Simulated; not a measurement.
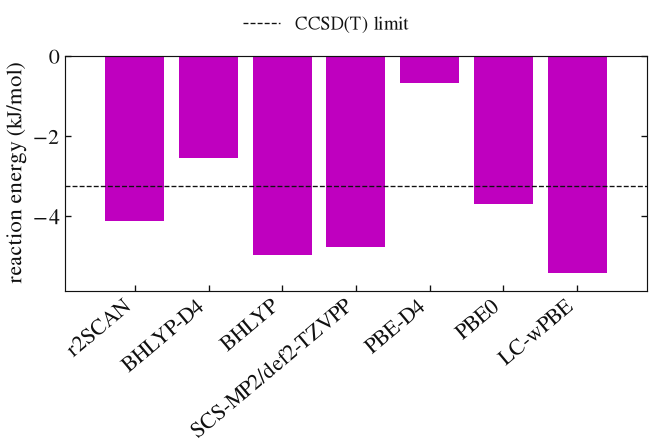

Electronic reaction energy of Si₂H₃OBr ([SiH3]O[Si]Br) [singlet] + AlH₃S₂ ([SH][AlH][SH]) → Si₂H₄SO ([SiH3]O[Si]S) [singlet] + AlH₂SBr ([SH][AlH][Br]) (SMILES in brackets) at several levels (functionals in def2-TZVPP unless a basis is named), isolated molecules at PBE0-D4 triple-zeta geometries, minima by their frequencies, no zero-point or thermal terms. The line is frozen-core CCSD(T) at the basis limit (MP2 extrapolated from triple and quadruple zeta, plus CCSD(T) less MP2 in a smaller set). No dispersion term is added to r2SCAN, BHLYP, PBE0 and LC-wPBE. The distance of SCS-MP2/def2-TZVPP to the limit includes basis error.

Which level comes closest to the line (CCSD(T) limit), and which misses most?

Answer. Closest PBE0 (−3.7 kJ/mol), against −3.2 kJ/mol; farthest PBE-D4 (−0.7 kJ/mol).

Give the values.

Answer.
```csv
level,kJ/mol,less CCSD(T) limit
r2SCAN,−4.1,−0.9
BHLYP-D4,−2.6,0.7
BHLYP,−5.0,−1.7
SCS-MP2/def2-TZVPP,−4.8,−1.5
PBE-D4,−0.7,2.6
PBE0,−3.7,−0.5
LC-wPBE,−5.4,−2.2
CCSD(T) limit,−3.2,0.0
```

Note: no scalar relativity up to krypton; outer-core shells are correlated without core-valence functions, which makes the correlated values less sure; one conformer of each flexible molecule.
